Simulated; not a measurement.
**H₃Si···HCl (doublet): density, localisation and related maps**

Input

```
crystal:
  periodic: [false, false, false]
  atoms:
    - { symbol: Si, position_ang: [0.000355, 0.0, -0.30908] }
    - { symbol: H, position_ang: [-0.001022, 0.0, 2.348903] }
    - { symbol: H, position_ang: [1.442346, 0.0, -0.697257] }
    - { symbol: H, position_ang: [-0.720506, 1.248748, -0.697713] }
    - { symbol: H, position_ang: [-0.720506, -1.248748, -0.697713] }
    - { symbol: Cl, position_ang: [0.000732, 0.0, 3.684259] }
magnetization:
  spin_polarized: true
  initial_magnetization: 1
basis:
  gaussian: { orbitals: def2-SVP }
hamiltonian:
  xc: pbe0
  dispersion: d4
relax:
  f_tol: 0.03
  max_steps: 50
output:
  orbitals: {}
```

Run with:

```sh
dft run input.yaml --threads 1 --pin off --max-ram 2048MiB --backend cpu --events-out ev --progress --plain --runs-dir out
```

The fields are those of the run's last geometry, not of the input's.

These are results of UKS PBE0-D4/def2-SVP, not measurements.

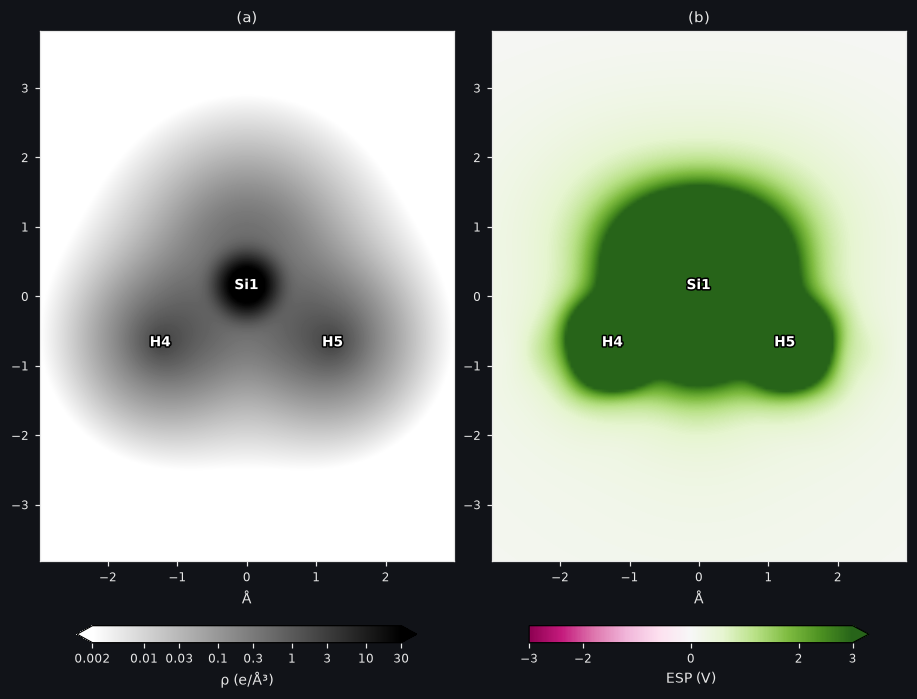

Figure 1. (a) total electron density; (b) electrostatic potential on the plane of atoms H4, Si1 and H5.

**Describe what can be read from this map.**

The plane passes through Si and H nuclei.
Si–H (1.49 Å): the density is about 0.77 e/Å³ at the midpoint.
The potential has no marked negative region in this plane.

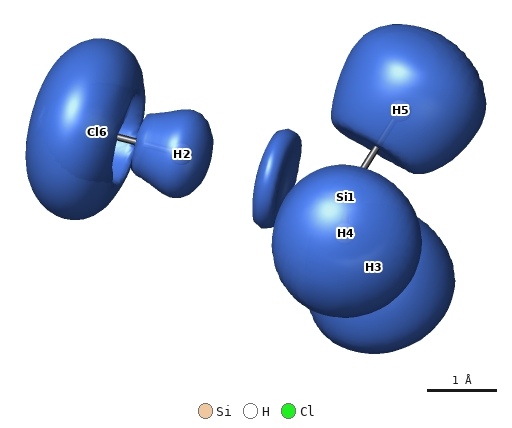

Figure 2. Isosurface of the ELF at 0.8 (blue), seen at an oblique angle. Core shells and regions of very low density are left out.

**Where are the electrons localised?**

At this value the surface marks out four regions around hydrogen nuclei, one lobe on Si, pointing away from the bonds (non-bonding electrons) and one region wrapped around Cl (its lone pairs, merged into a ring or cap).


Si1···H2 (2.53 Å): the ELF climbs to about 1 towards the hydrogen, whose own shell it is. Cl–H (1.30 Å): the ELF climbs to about 1 towards the hydrogen.

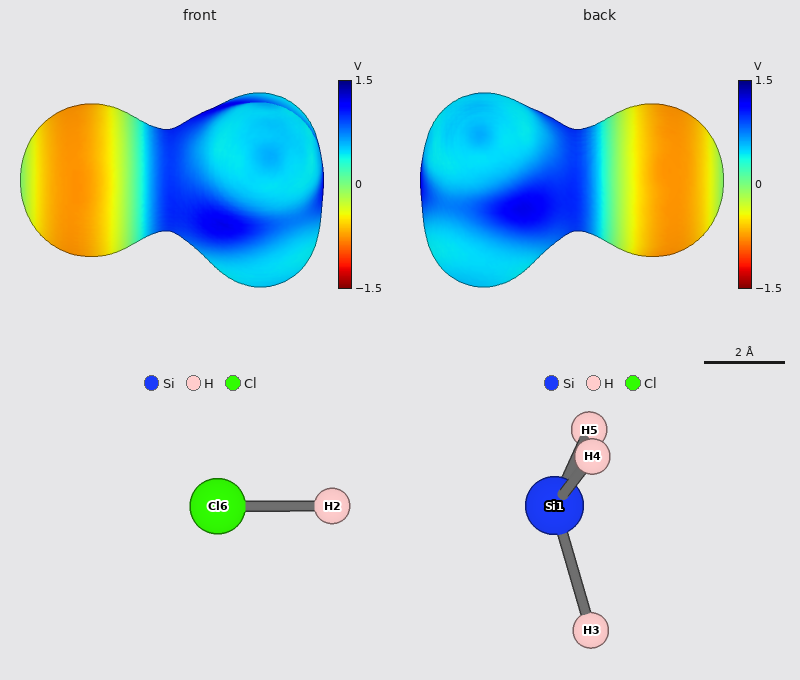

Figure 3. The molecular electrostatic potential painted on the density surface at 0.002 e/bohr³, seen from the front and from behind; red is negative and blue positive. The bare structure is drawn below in the same view.

**Which sites attract a positive test charge, and which a negative one?**

A positive charge is drawn to the negative regions and a negative charge to the positive ones. The most negative region (about −0.8 V) lies over Cl6, the most positive (about +1.2 V) over Si1.

Timing: the PBE0-D4/def2-SVP relaxation behind this (6 atoms in its input) took 18 s (wall time) on one thread of Arm Neoverse N1, with a peak memory of 0.13 GiB. The host was shared, so the time is rough. The program was a development build.
